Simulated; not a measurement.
**WH (sextet): inputs that go wrong at distance W1–H2 = 2.068 Å**

2 inputs are run for WH (sextet) as typed; the log has to tell whether the result can be used and what must change.

Program: an electronic-structure code, Gaussian basis. Level of theory: the settings change from run to run. These are calculated values, not measurements.

14 further runs of the same task are left out: 2 for a known fault of the program, 10 that didn't finish, 2 set aside as unsound or not needed.

### 1 What is computed

The geometry derives from a PBE0/def2-TZVP stationary point (not a proven minimum). One bond is set to the value named and the two fragments are kept rigid. No spin-orbit coupling is included. Elements past krypton take def2 core potentials.

2 atoms, charge 0, spin multiplicity 6.

Atoms are counted from 1 here; the program's logs count them from 0.

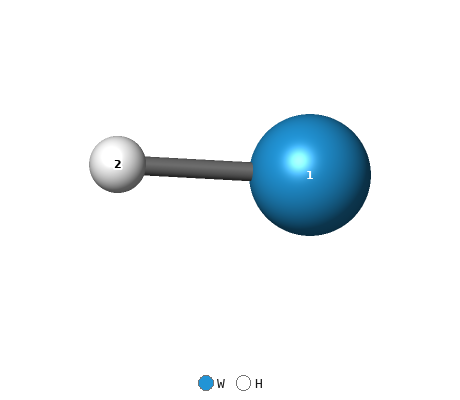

The structure; tungsten blue, hydrogen white; atoms are numbered from 1 in the order of the file.

### 2 Attempt 1

The input, in.yaml:

```yaml
crystal:
  periodic: [false, false, false]
  atoms:
    - {symbol: W, position_ang: [0.000000, 0.000000, 0.000000]}
    - {symbol: H, position_ang: [0.000000, 0.000000, 2.068000]}
basis:
  gaussian: {orbitals: def2-TZVP}
magnetization: {spin_polarized: false, initial_magnetization: 6}
correlation: {method: bccd_t, electrons: all, diis_vectors: 12}
```

The run is started by

```console
$ dft run in.yaml --threads 1 --pin off --events-out ev --progress --plain --max-ram 2393MiB
```

The program printed:

```text
Error: a molecule whose nuclei and cores have a total charge of 15 cannot have a net charge of 0 together with 6 unpaired electrons
```

It took 0.03 s on 1 thread of Arm Neoverse V2, shared host.

Diagnosis: The run was refused. The number of unpaired electrons doesn't fit the electron count. To mend it, make charge and initial_magnetization agree.

### 3 Attempt 2

The input, in.yaml:

```yaml
crystal:
  periodic: [false, false, false]
  atoms:
    - {symbol: W, position_ang: [0.000000, 0.000000, 0.000000]}
    - {symbol: H, position_ang: [0.000000, 0.000000, 2.068000]}
basis:
  gaussian: {orbitals: def2-SVP}
correlation: {method: fic_mrcisd_q, electrons: all, active_space: {window: {electrons: 7, orbitals: 7}}}
magnetization: {spin_polarized: true, initial_magnetization: 5}
```

The command is unchanged.

The program printed:

```text
Error: invalid value for `correlation.active_space`: it starts from restricted Hartree–Fock orbitals; set hamiltonian.xc: hf without magnetization.spin_polarized
```

It took 0.03 s on 1 thread of Arm Neoverse V2, shared host.

**Diagnosis.** The run was refused. An active space is asked on unrestricted orbitals. To mend it, drop spin_polarized: true.

### 4 How the runs ended

```csv
attempt,level,ended,cause,time
1,BCCD(T) on ROHF/def2-TZVP,refused,the number of unpaired electrons doesn't fit the electron count,0.03 s
2,"MRCISD+Q(7,7)/def2-SVP",refused,an active space is asked on unrestricted orbitals,0.03 s
```

2 refused.
